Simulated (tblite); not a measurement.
Geometry relaxation of C$_{4}$H$_{9}$NSi$_{2}$ (part 1 of 2)

C$_{4}$H$_{9}$NSi$_{2}$, computed with GFN2-xTB geometry optimisation, gas phase (tblite 0.8.0).

It belongs to a series of runs on one base structure; here: constitutional isomer.

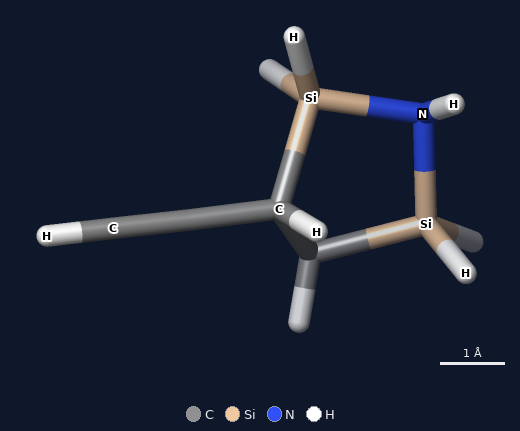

Figure 1. The input geometry (stick view, seen at a tilt).

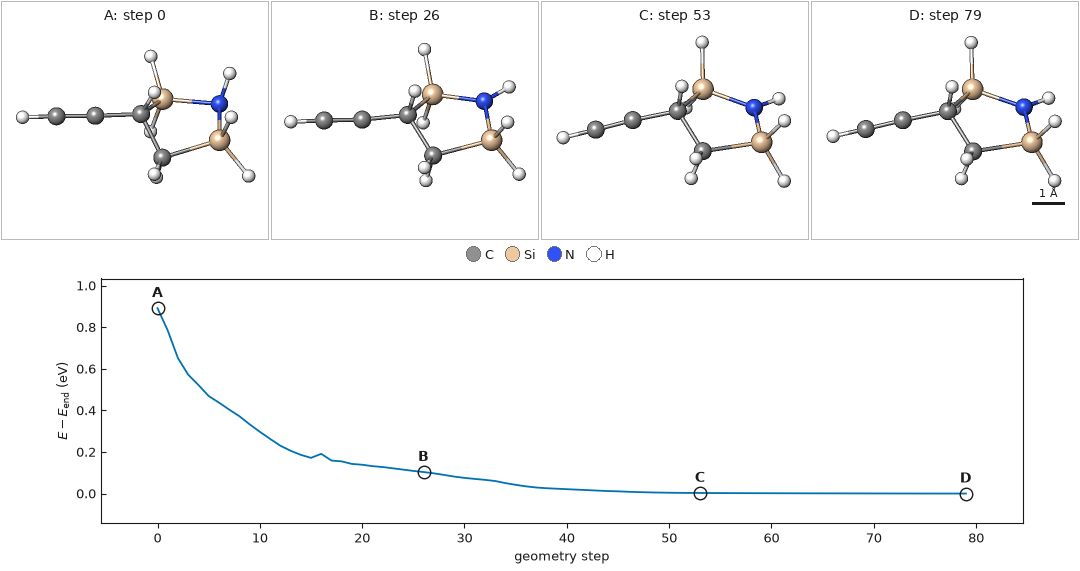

Figure 2. Frames of the relaxation (ball-and-stick view, seen at a tilt) above the curves, on which the letters mark them (steps are counted from 0).

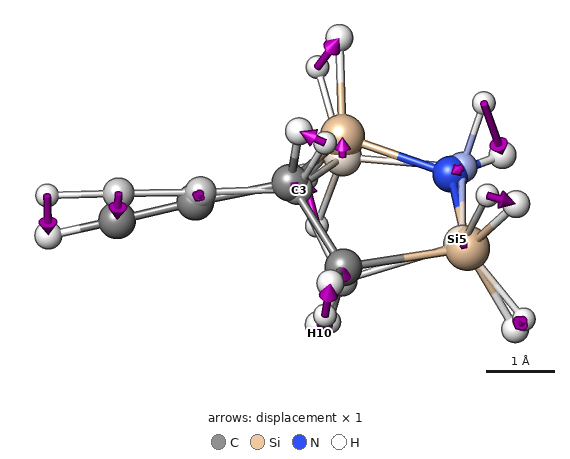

Figure 3. Start (faint) and end (solid) with the displacements as pink arrows, at true length (ball-and-stick view, seen at a tilt). The two geometries are laid on each other by the best rigid fit. The largest move after the best rigid fit is that of H14, 1.16 Å. Largest moves by element: H 1.16 Å, C 0.49 Å, Si 0.32 Å, N 0.21 Å. Distances before and after: N6–Si7 1.810 → 1.732 Å, C3–Si7 1.857 → 1.916 Å, N6–H14 1.055 → 1.004 Å, Si5–N6 1.780 → 1.736 Å. Among the angles that change: Si5–N6–Si7 101.7° → 118.7°, Si7–N6–H14 106.2° → 120.6°, Si5–N6–H14 110.1° → 120.7°. After 79 geometry steps the energy has fallen by 0.892 eV. The largest force component goes from 1.9 to 0.007 eV/Å. (Atoms are counted from 1 in the order of the input.)

These pictures come from the run below.

The input:
```
{"job": {"kind": "relax", "xc": "GFN2-xTB", "basis": "xTB"}, "charge": 0, "multiplicity": 1}
C      2.700200    -1.838800    -0.152800
C      1.794800    -1.027000    -0.110000
C      0.738200    -0.062700    -0.030600
C     -0.245800    -0.148900    -1.190500
Si    -1.382600     1.259800    -0.695400
N     -1.608700     1.013400     1.053000
Si    -0.430100    -0.318100     1.390400
H      3.482900    -2.551900    -0.201300
H      1.132100     0.969400     0.006500
H     -0.873200    -1.086800    -1.065300
H      0.193900    -0.039300    -2.174600
H     -2.625600     1.261900    -1.445900
H     -0.686600     2.545900    -0.930300
H     -1.262300     1.856100     1.585800
H      0.192800    -0.198100     2.697000
H     -1.127500    -1.626000     1.252300
```

The first line tells a small driver script what to run in tblite; the rest is the geometry in Å.

Launched with:
```bash
OMP_NUM_THREADS=1 python <driver script> task.json out
```

What the program printed:
```
step      E/eV     max force
  0    -529.75173    2.230
  1    -529.85916    5.290
  2    -529.99246    1.695
  3    -530.07156    0.701
  4    -530.12127    0.517
  5    -530.17419    0.718
  6    -530.20577    0.587
  7    -530.23934    0.456
  8    -530.27119    0.513
  9    -530.31022    0.587
 10    -530.34618    0.500
 11    -530.38024    0.448
 12    -530.41291    0.564
 13    -530.43719    0.546
 14    -530.45701    0.411
 15    -530.47156    0.271
 16    -530.45221    1.416
 17    -530.48446    0.209
 18    -530.48847    0.173
 19    -530.50083    0.163
 20    -530.50454    0.150
 21    -530.51139    0.218
 22    -530.51563    0.213
 23    -530.52186    0.203
 24    -530.52806    0.216
 25    -530.53435    0.212
 26    -530.53974    0.243
 27    -530.54589    0.235
 28    -530.55363    0.230
 29    -530.56162    0.212
 30    -530.56793    0.197
 31    -530.57278    0.182
 32    -530.57734    0.315
 33    -530.58293    0.239
 34    -530.59297    0.180
 35    -530.60127    0.189
 36    -530.60856    0.167
 37    -530.61407    0.144
 38    -530.61751    0.137
 39    -530.61989    0.157
 40    -530.62215    0.154
 41    -530.62445    0.328
 42    -530.62661    0.146
 43    -530.62894    0.128
 44    -530.63123    0.094
 45    -530.63253    0.083
 46    -530.63463    0.143
 47    -530.63621    0.167
 48    -530.63751    0.125
 49    -530.63845    0.064
 50    -530.63923    0.050
 51    -530.63979    0.057
 52    -530.64014    0.058
 53    -530.64038    0.042
 54    -530.64061    0.044
 55    -530.64088    0.046
 56    -530.64114    0.045
 57    -530.64131    0.030
 58    -530.64141    0.024
 59    -530.64149    0.024
 60    -530.64161    0.042
 61    -530.64176    0.047
 62    -530.64192    0.038
 63    -530.64206    0.029
 64    -530.64215    0.029
 65    -530.64223    0.025
 66    -530.64230    0.025
 67    -530.64239    0.022
 68    -530.64250    0.033
 69    -530.64262    0.029
 70    -530.64272    0.025
 71    -530.64280    0.023
 72    -530.64288    0.024
 73    -530.64296    0.031
 74    -530.64303    0.024
 75    -530.64309    0.017
 76    -530.64314    0.015
 77    -530.64318    0.015
 78    -530.64321    0.017
 79    -530.64323    0.009
```

Trajectory as extended XYZ (Å, eV, eV/Å), 30 of the 80 frames kept, from step=0 to step=79:
```
16
Properties=species:S:1:pos:R:3:forces:R:3 step=0 energy=-529.75173
C     2.7002   -1.8388   -0.1528   -1.1760   1.0400   0.0290
C     1.7948   -1.0270   -0.1100    1.8260  -1.2760  -0.1030
C     0.7382   -0.0627   -0.0306    0.7210  -0.2240  -0.5830
C    -0.2458   -0.1489   -1.1905   -1.0430  -0.4120   0.3710
Si   -1.3826    1.2598   -0.6954   -0.7800   1.0790  -0.0370
N    -1.6087    1.0134    1.0530    1.9100   0.3640   0.1470
Si   -0.4301   -0.3181    1.3904   -1.3920  -0.0130   1.3030
H     3.4829   -2.5519   -0.2013   -0.3440   0.2760   0.0120
H     1.1321    0.9694    0.0065    0.3020  -0.4110  -0.0140
H    -0.8732   -1.0868   -1.0653    1.0080   0.7490  -0.7820
H     0.1939   -0.0393   -2.1746    0.0630  -0.3920  -0.0400
H    -2.6256    1.2619   -1.4459   -0.2360  -0.0700   0.1280
H    -0.6866    2.5459   -0.9303   -0.0710  -0.1260   0.0410
H    -1.2623    1.8561    1.5858   -0.9430  -1.1440  -0.6950
H     0.1928   -0.1981    2.6970    0.0050   0.1180   0.1560
H    -1.1275   -1.6260    1.2523    0.1520   0.4410   0.0670
16
Properties=species:S:1:pos:R:3:forces:R:3 step=3 energy=-530.07156
C     2.7017   -1.8411   -0.1544   -0.5250   0.4640  -0.0060
C     1.8154   -1.0294   -0.1137    0.5170  -0.3850  -0.1430
C     0.7530   -0.0803   -0.0412   -0.3910  -0.0810   0.3350
C    -0.2712   -0.1427   -1.1819    0.0420   0.3770   0.0300
Si   -1.4081    1.2965   -0.6953   -0.0320   0.0890  -0.2320
N    -1.5393    1.0081    1.0381    0.3900   0.1540  -0.2520
Si   -0.4691   -0.3171    1.4321    0.4580  -0.1450   0.0450
H     3.4703   -2.5421   -0.2005    0.2120  -0.2000  -0.0050
H     1.1476    0.9501    0.0050    0.2170  -0.3660   0.0050
H    -0.8391   -1.0708   -1.0988    0.2090  -0.0550  -0.4250
H     0.1908   -0.0573   -2.1689   -0.0910  -0.1470   0.1180
H    -2.6429    1.2594   -1.4412   -0.4210  -0.0120   0.0810
H    -0.6886    2.5452   -0.9293    0.0070   0.2090  -0.0200
H    -1.2967    1.8324    1.5738   -0.4650  -0.0980   0.0470
H     0.1936   -0.1919    2.7090    0.0130   0.1360   0.3310
H    -1.1251   -1.6101    1.2560   -0.1400   0.0610   0.0910
16
Properties=species:S:1:pos:R:3:forces:R:3 step=5 energy=-530.17419
C     2.6989   -1.8400   -0.1573    0.5110  -0.5010  -0.0550
C     1.8247   -1.0283   -0.1239   -0.5530   0.2120  -0.0480
C     0.7361   -0.0963   -0.0232    0.3860  -0.0140  -0.1870
C    -0.2740   -0.1135   -1.1776   -0.0860  -0.5140   0.0410
Si   -1.4192    1.3155   -0.7111   -0.0150   0.0210  -0.3130
N    -1.4894    1.0038    1.0060    0.0970   0.4710   0.3090
Si   -0.4499   -0.3248    1.4500    0.2570  -0.0710   0.0760
H     3.4766   -2.5486   -0.2004   -0.0860   0.1220  -0.0070
H     1.1691    0.9165    0.0056    0.0790  -0.1620   0.1420
H    -0.8142   -1.0710   -1.1413    0.0440   0.2050  -0.1600
H     0.1840   -0.0729   -2.1584    0.2100   0.1920  -0.1340
H    -2.6806    1.2577   -1.4329   -0.1900   0.0170   0.1680
H    -0.6891    2.5614   -0.9312   -0.0500   0.2190  -0.0740
H    -1.3403    1.8292    1.5812   -0.4580  -0.3220  -0.1130
H     0.1949   -0.1793    2.7385   -0.0210   0.1160   0.2240
H    -1.1353   -1.6004    1.2646   -0.1240   0.0080   0.1320
16
Properties=species:S:1:pos:R:3:forces:R:3 step=8 energy=-530.27119
C     2.7086   -1.8555   -0.1658   -0.1430   0.0830  -0.0320
C     1.8194   -1.0522   -0.1456    0.1390  -0.4910  -0.0540
C     0.7468   -0.1215   -0.0262   -0.0290  -0.0480  -0.1250
C    -0.2718   -0.1160   -1.1798    0.1870   0.0710  -0.2340
Si   -1.4274    1.3350   -0.7498    0.1900  -0.1610   0.2280
N    -1.4141    1.0207    0.9776    0.0350  -0.0800  -0.0570
Si   -0.4089   -0.3289    1.4778   -0.1680   0.2340  -0.0820
H     3.4853   -2.5517   -0.2024    0.1730  -0.1160  -0.0370
H     1.2077    0.8673    0.0234    0.0360   0.1800   0.0520
H    -0.7921   -1.0661   -1.2069   -0.2690  -0.1880   0.1320
H     0.2024   -0.0638   -2.1572    0.2410   0.3140  -0.0730
H    -2.7472    1.2588   -1.3997    0.1790   0.0450   0.2290
H    -0.7005    2.6051   -0.9454   -0.2170  -0.0420  -0.1390
H    -1.4482    1.8113    1.5946   -0.3290   0.0070   0.1000
H     0.1926   -0.1498    2.7991   -0.0900   0.0470  -0.1040
H    -1.1601   -1.5836    1.2946    0.0650   0.1470   0.1960
16
Properties=species:S:1:pos:R:3:forces:R:3 step=11 energy=-530.38024
C     2.7281   -1.8908   -0.1829   -0.0590  -0.0150  -0.0340
C     1.7998   -1.1343   -0.1759    0.0900   0.0100   0.0650
C     0.7668   -0.1536   -0.0506   -0.2500  -0.0750   0.2670
C    -0.2448   -0.1287   -1.2162   -0.0440   0.3920   0.0630
Si   -1.4047    1.3286   -0.7639    0.0100   0.0980   0.1690
N    -1.3389    1.0563    0.9628   -0.0560   0.0920   0.0150
Si   -0.3804   -0.2993    1.4911   -0.0990   0.0190  -0.0360
H     3.5199   -2.5704   -0.2115    0.1270  -0.1640  -0.0510
H     1.2521    0.8344    0.0511   -0.0490  -0.2440  -0.2440
H    -0.8063   -1.0736   -1.2565    0.2650   0.2470  -0.0510
H     0.2678    0.0040   -2.1735   -0.0700  -0.0650   0.0840
H    -2.7832    1.2677   -1.3191    0.4070  -0.0210   0.1850
H    -0.7523    2.6469   -0.9877   -0.2050  -0.2590  -0.1200
H    -1.6276    1.7713    1.6120   -0.1520  -0.2040  -0.1170
H     0.1734   -0.1079    2.8449   -0.0740   0.0290  -0.3520
H    -1.1772   -1.5416    1.3644    0.1590   0.1600   0.1570
16
Properties=species:S:1:pos:R:3:forces:R:3 step=14 energy=-530.45701
C     2.7384   -1.9205   -0.1980    0.1410  -0.1990  -0.0220
C     1.7938   -1.1830   -0.1821   -0.1760   0.2260   0.1510
C     0.7592   -0.1844   -0.0442    0.1970  -0.0440  -0.0620
C    -0.2295   -0.0971   -1.2284    0.0430  -0.1570   0.2120
Si   -1.3864    1.3342   -0.7491   -0.0100   0.0470  -0.0600
N    -1.3075    1.0872    0.9629   -0.1870   0.2240   0.2900
Si   -0.3818   -0.2746    1.4919    0.0590  -0.0530  -0.0590
H     3.5488   -2.5962   -0.2247   -0.2250   0.1140  -0.0550
H     1.2719    0.7891    0.0381    0.0350  -0.1640  -0.0900
H    -0.7860   -1.0451   -1.2892    0.1700   0.2700  -0.1330
H     0.3015    0.0430   -2.1733   -0.0710  -0.0150   0.0820
H    -2.7539    1.2690   -1.2479   -0.1100  -0.1060  -0.0580
H    -0.8086    2.6433   -1.0318    0.0930   0.1740  -0.1230
H    -1.7534    1.7225    1.6084   -0.0020  -0.2380  -0.1540
H     0.1550   -0.0772    2.8279    0.1300   0.1150   0.0240
H    -1.1692   -1.5014    1.4281   -0.0870  -0.1940   0.0580
16
Properties=species:S:1:pos:R:3:forces:R:3 step=16 energy=-530.45221
C     2.7432   -1.9459   -0.2114   -0.2530   0.1120   0.0060
C     1.7906   -1.2153   -0.1819    0.1270  -0.1860   0.0950
C     0.7654   -0.2166   -0.0419    0.0340   0.1190  -0.0080
C    -0.2122   -0.0780   -1.2220    0.1370  -0.0370  -0.1090
Si   -1.3785    1.3493   -0.7530   -0.0610   0.0130   0.0710
N    -1.2712    1.1164    0.9628   -0.8300   0.7130   0.8900
Si   -0.3672   -0.2632    1.4983   -0.1710  -0.0430   0.0600
H     3.5558   -2.6087   -0.2385   -0.0450  -0.0440  -0.0650
H     1.3026    0.7318    0.0273    0.1580   0.2100   0.0440
H    -0.7533   -1.0105   -1.3443   -0.2130  -0.1700   0.0110
H     0.3208    0.0669   -2.1631    0.0840   0.1540   0.0240
H    -2.7684    1.2608   -1.1978   -0.0180  -0.1140  -0.0930
H    -0.8400    2.6689   -1.0743    0.0930   0.1080  -0.0870
H    -1.8702    1.6762    1.6061    0.7980  -0.8260  -0.8290
H     0.1539   -0.0383    2.8395    0.1570   0.0930  -0.0330
H    -1.1788   -1.4850    1.4827    0.0030  -0.1010   0.0230
16
Properties=species:S:1:pos:R:3:forces:R:3 step=19 energy=-530.50083
C     2.7333   -1.9554   -0.2145   -0.0110  -0.0570   0.0060
C     1.7853   -1.2244   -0.1648   -0.1130   0.0960   0.0520
C     0.7721   -0.2095   -0.0375   -0.0730   0.0990   0.0800
C    -0.2024   -0.0778   -1.2227   -0.1150   0.0580   0.0040
Si   -1.3757    1.3552   -0.7419   -0.0060   0.0440  -0.1200
N    -1.2844    1.1238    0.9767   -0.1000   0.0070   0.0110
Si   -0.3811   -0.2609    1.4998    0.0530  -0.0580   0.0370
H     3.5473   -2.6154   -0.2508   -0.0440  -0.0740  -0.0510
H     1.3222    0.7397    0.0247    0.0170   0.0100   0.0550
H    -0.7626   -1.0094   -1.3509    0.0550   0.0750   0.0240
H     0.3326    0.0895   -2.1593    0.0350   0.0470   0.0380
H    -2.7669    1.2433   -1.1989    0.0840  -0.0740  -0.0460
H    -0.8376    2.6814   -1.0956   -0.0050  -0.1060   0.0230
H    -1.8832    1.6451    1.5968    0.0820  -0.1290  -0.0560
H     0.1728   -0.0187    2.8291    0.0920   0.0550  -0.0700
H    -1.1795   -1.4975    1.4984    0.0480   0.0090   0.0130
16
Properties=species:S:1:pos:R:3:forces:R:3 step=22 energy=-530.51563
C     2.7141   -1.9671   -0.2170   -0.0810   0.0160   0.0150
C     1.7748   -1.2240   -0.1407   -0.0070  -0.0130  -0.0630
C     0.7684   -0.1962   -0.0223    0.0440  -0.0520  -0.0890
C    -0.2027   -0.0615   -1.2169    0.1080   0.0260   0.0250
Si   -1.3759    1.3680   -0.7436    0.0030  -0.1040  -0.0370
N    -1.2921    1.1182    0.9744    0.0510  -0.1470  -0.1450
Si   -0.3877   -0.2643    1.5062    0.1010   0.0590  -0.0430
H     3.5287   -2.6310   -0.2706   -0.1600   0.0090  -0.0190
H     1.3434    0.7411    0.0261   -0.1170  -0.0020   0.1170
H    -0.7566   -0.9937   -1.3606    0.0480   0.0630   0.0590
H     0.3443    0.1135   -2.1457    0.0260   0.0340   0.0390
H    -2.7573    1.2146   -1.2066    0.0140  -0.0190  -0.0630
H    -0.8351    2.6828   -1.1161   -0.0120  -0.0330   0.0500
H    -1.9053    1.6075    1.5939   -0.1400   0.0900   0.1280
H     0.2054    0.0104    2.8100    0.0540   0.0240   0.0000
H    -1.1739   -1.5093    1.5183    0.0650   0.0460   0.0250
16
Properties=species:S:1:pos:R:3:forces:R:3 step=25 energy=-530.53435
C     2.6763   -1.9787   -0.2157   -0.0280  -0.0130  -0.0220
C     1.7549   -1.2178   -0.1249    0.0750  -0.0190  -0.1590
C     0.7684   -0.1791   -0.0147    0.0410  -0.0390   0.0310
C    -0.1887   -0.0410   -1.2092    0.1270   0.0020  -0.0410
Si   -1.3763    1.3634   -0.7547   -0.0430  -0.0080   0.1410
N    -1.3144    1.0930    0.9610   -0.1400   0.0240   0.1570
Si   -0.3765   -0.2617    1.5066   -0.0380   0.0680   0.0420
H     3.4756   -2.6525   -0.2977   -0.0540  -0.0870   0.0140
H     1.3432    0.7541    0.0550   -0.0470   0.0390   0.0590
H    -0.7446   -0.9676   -1.3515    0.0630  -0.0700  -0.0390
H     0.3656    0.1489   -2.1265    0.0560  -0.0380  -0.0890
H    -2.7386    1.1752   -1.2378   -0.1150   0.0080  -0.1010
H    -0.8312    2.6713   -1.1238   -0.0150   0.0720   0.0470
H    -1.9297    1.5700    1.5995    0.0140  -0.0130  -0.1290
H     0.2581    0.0465    2.7823    0.0150   0.0090   0.0440
H    -1.1497   -1.5151    1.5407    0.0890   0.0650   0.0450
16
Properties=species:S:1:pos:R:3:forces:R:3 step=27 energy=-530.54589
C     2.6549   -1.9915   -0.2181    0.0930  -0.1170  -0.0530
C     1.7458   -1.2194   -0.1327    0.0140   0.1060  -0.0730
C     0.7740   -0.1757   -0.0111   -0.0500   0.1040   0.0940
C    -0.1679   -0.0296   -1.2096   -0.1380   0.0230  -0.0430
Si   -1.3785    1.3574   -0.7530   -0.0790   0.0650   0.0050
N    -1.3323    1.0803    0.9616   -0.1630   0.0830   0.1470
Si   -0.3674   -0.2515    1.5102   -0.0350  -0.0020   0.1170
H     3.4399   -2.6740   -0.3131    0.0680  -0.1930   0.0050
H     1.3391    0.7607    0.0808    0.0560   0.0220  -0.0040
H    -0.7298   -0.9551   -1.3522    0.1440  -0.0410  -0.0970
H     0.3880    0.1713   -2.1233    0.0460  -0.0740  -0.0760
H    -2.7377    1.1540   -1.2586    0.0040   0.0310  -0.0420
H    -0.8358    2.6716   -1.1257   -0.0670   0.0000   0.0910
H    -1.9608    1.5471    1.5967    0.0530  -0.0360  -0.1580
H     0.2887    0.0716    2.7728   -0.0080   0.0120   0.0340
H    -1.1278   -1.5082    1.5637    0.0600   0.0180   0.0540
16
Properties=species:S:1:pos:R:3:forces:R:3 step=30 energy=-530.56793
C     2.6163   -2.0338   -0.2345   -0.0270  -0.0110  -0.0640
C     1.7395   -1.2210   -0.1541    0.0790   0.0250   0.1220
C     0.7799   -0.1638    0.0059    0.0290   0.0800  -0.0880
C    -0.1383    0.0073   -1.2132   -0.0950  -0.0390   0.0150
Si   -1.3937    1.3583   -0.7474   -0.0080  -0.0580  -0.1180
N    -1.3735    1.0630    0.9697    0.0330  -0.0240  -0.1530
Si   -0.3553   -0.2247    1.5363    0.0170   0.0330  -0.0300
H     3.3751   -2.7483   -0.3482   -0.0380  -0.0690   0.0030
H     1.3517    0.7641    0.1266    0.1190   0.0430  -0.0740
H    -0.6709   -0.9300   -1.3849    0.0500  -0.0430  -0.0690
H     0.4407    0.2116   -2.1183   -0.0490   0.0330   0.1070
H    -2.7384    1.1130   -1.2944    0.1160   0.0770   0.0460
H    -0.8629    2.6798   -1.1263   -0.1210  -0.0340   0.1520
H    -2.0505    1.4893    1.5752   -0.0320   0.0400   0.0240
H     0.3510    0.1360    2.7625   -0.0550   0.0290   0.0480
H    -1.0784   -1.4918    1.6338   -0.0180  -0.0820   0.0790
16
Properties=species:S:1:pos:R:3:forces:R:3 step=33 energy=-530.58293
C     2.5967   -2.0580   -0.2527   -0.1220   0.0940  -0.0240
C     1.7467   -1.2163   -0.1491    0.0520  -0.0700   0.0710
C     0.7873   -0.1490    0.0074    0.1080  -0.0770   0.0450
C    -0.1342    0.0202   -1.2137    0.2230  -0.0780   0.0350
Si   -1.4020    1.3536   -0.7560    0.0930  -0.0910   0.0860
N    -1.3940    1.0562    0.9617    0.0950  -0.1260  -0.0630
Si   -0.3499   -0.2084    1.5468    0.0060   0.0030  -0.1080
H     3.3399   -2.7953   -0.3640   -0.1450   0.0680   0.0140
H     1.3760    0.7701    0.1350   -0.0020   0.0200  -0.1260
H    -0.6339   -0.9266   -1.4139   -0.0560  -0.0880   0.0210
H     0.4595    0.2347   -2.1039   -0.0270   0.1210  -0.0020
H    -2.7285    1.1042   -1.3065   -0.1260   0.0220  -0.0620
H    -0.8936    2.6825   -1.1056   -0.0480   0.0870   0.0880
H    -2.0929    1.4613    1.5584    0.0040   0.0260   0.0030
H     0.3710    0.1717    2.7646   -0.1090   0.0260  -0.0200
H    -1.0555   -1.4919    1.6800    0.0540   0.0630   0.0450
```

The GFN2-xTB geometry optimisation behind this (16 atoms in its input) took 0.61 s of wall time on one thread of Arm Neoverse V1, with a peak memory of 0.18 GiB. The host was shared with other jobs.
